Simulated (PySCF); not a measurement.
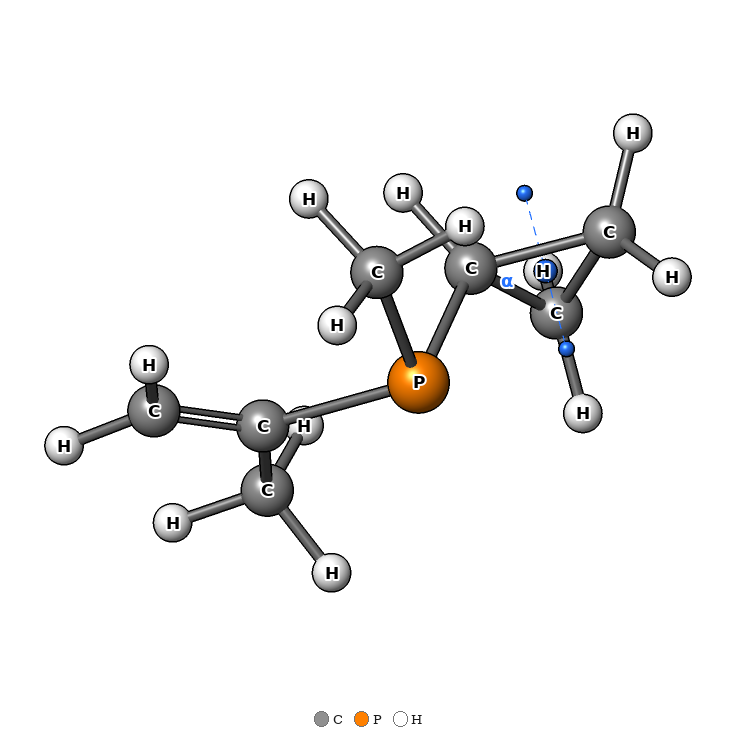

The small points mark where nucleus-independent chemical shifts (NICS) were computed: at the centre of each lettered ring and 1 Å above and below it. The computed structure is the end point of a PBE0-D3(BJ)/def2-SVP optimisation. No frequency run is at hand to confirm it as a minimum. Properties computed with GIAO PBE0/pcSseg-1 NMR shielding, non-relativistic, IEF-PCM benzene (PySCF 2.14.0).

Give NICS(0), NICS(1) and the out-of-plane component NICS(1)zz for each ring (means of the two sides).

```
ring  members  NICS(0)  NICS(1)  NICS(1)zz
   α       C3    −43.9     −8.7      −22.8
```

Values in ppm.

The PBE0/pcSseg-1 NMR shielding run behind this (21 atoms in its input) needed 39 s on one thread of Arm Neoverse V1, with a peak memory of 1.2 GiB. The host was shared with other jobs, which can slow a run.
